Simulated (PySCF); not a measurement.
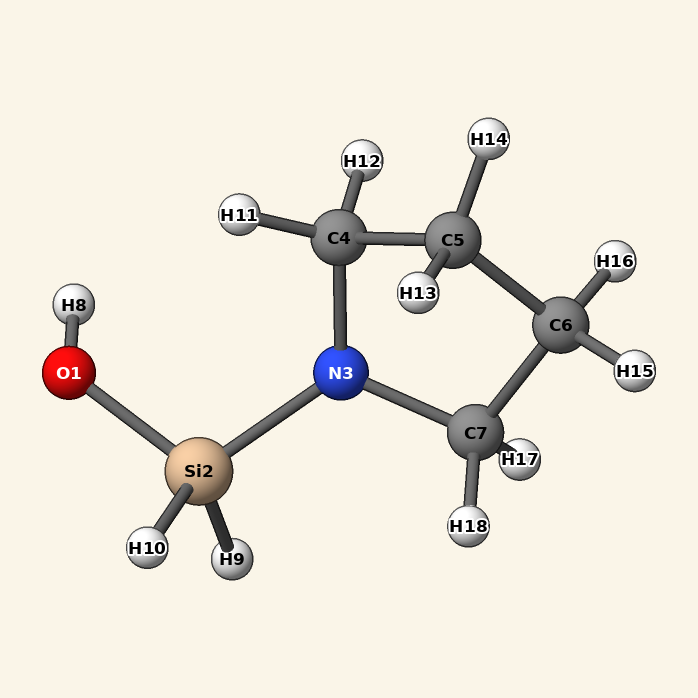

The questions are on isotropic NMR shieldings of the C atoms. Geometry: an end point of a reaction path computed with GFN2-xTB. Level of theory: GIAO PBE0/pcSseg-1 NMR shielding, non-relativistic, gas phase (PySCF 2.14.0).

List the isotropic NMR shieldings of the C atoms.

| atom | σ (ppm) |
| --- | --- |
| C4 | 136.8 |
| C5 | 155.8 |
| C6 | 157.1 |
| C7 | 141.1 |

Time and hardware: the PBE0/pcSseg-1 NMR shielding run behind this (18 atoms in its input) took 23 s of wall time on one thread of Intel Xeon Platinum 8488C, with a peak memory of 0.84 GiB. The host was shared with other jobs.
